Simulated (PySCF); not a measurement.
```yaml
atoms:
  - { symbol: C, position_ang: [-2.4172, -0.0755, 0.4507] }
  - { symbol: C, position_ang: [-1.7708, -0.7223, -0.5019] }
  - { symbol: O, position_ang: [-0.5191, -0.4840, -0.9908] }
  - { symbol: C, position_ang: [0.1798, 0.6180, -0.5137] }
  - { symbol: C, position_ang: [1.3183, 0.8866, -1.3605] }
  - { symbol: N, position_ang: [2.2594, 1.0911, -1.9755] }
  - { symbol: S, position_ang: [0.8529, 0.3633, 1.2032] }
  - { symbol: C, position_ang: [1.8887, -1.0889, 0.8864] }
  - { symbol: H, position_ang: [-2.0030, 0.7507, 1.0003] }
  - { symbol: H, position_ang: [-3.4075, -0.3861, 0.7240] }
  - { symbol: H, position_ang: [-2.1898, -1.5680, -1.0290] }
  - { symbol: H, position_ang: [-0.4473, 1.5174, -0.4372] }
  - { symbol: H, position_ang: [2.7361, -0.8056, 0.2681] }
  - { symbol: H, position_ang: [2.2273, -1.4403, 1.8554] }
  - { symbol: H, position_ang: [1.2878, -1.8514, 0.3987] }
```

Geometry: GFN2-xTB.

All numbers below come from PySCF 2.14.0, PBE0/pcSseg-1, SCF density, gas phase, non-relativistic.

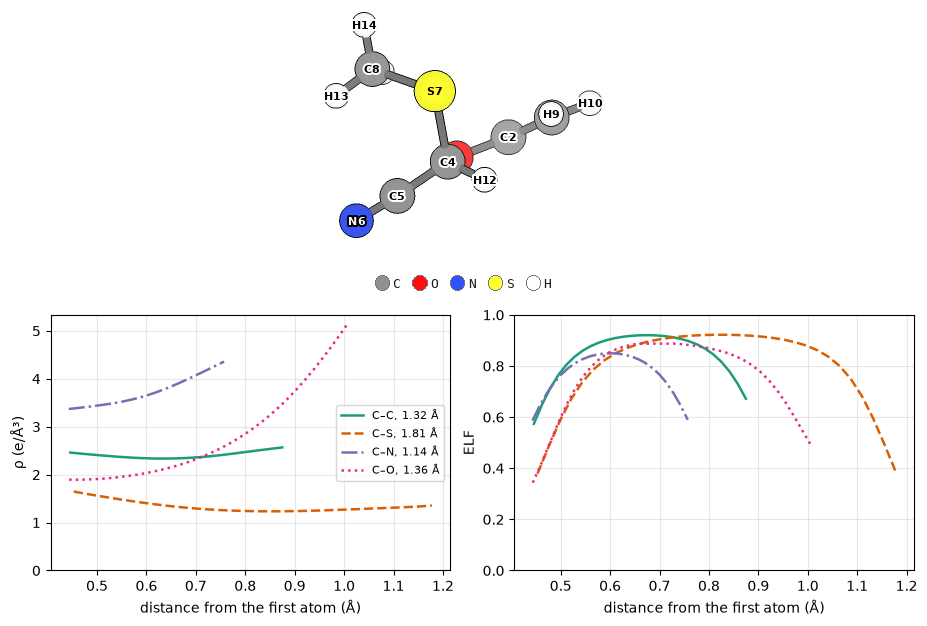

C₅H₇NOS (SMILES C=CO[C@H](C#N)SC). Total electron density and ELF along straight lines between neighbouring atoms. The curves leave out the atomic cores. The structure is drawn too.

### Compare the contacts.

C–C (1.32 Å): the density is about 2.3 e/Å³ at the midpoint; the ELF peaks at about 0.90 between the atoms; a multiple bond.
C–S (1.81 Å): the density is about 1.2 e/Å³ at the midpoint; the ELF peaks at about 0.90 between the atoms; a covalent bond.
C–N (1.14 Å): ρ at the midpoint is about 3.6 e/Å³; the ELF peaks at about 0.85 between the atoms; a multiple bond.
C–O (1.36 Å): the density is about 2.3 e/Å³ at the midpoint, with its minimum of 1.9 e/Å³ about 0.5 Å from C; the ELF peaks at about 0.90 between the atoms: a shared but strongly polarised pair.

Run time: the PBE0/pcSseg-1 NMR shielding run behind this (15 atoms in its input) needed 49 s of wall time on one thread of Intel Xeon Platinum 8259CL, with a peak memory of 0.74 GiB. The host was shared with other jobs, which can slow a run.
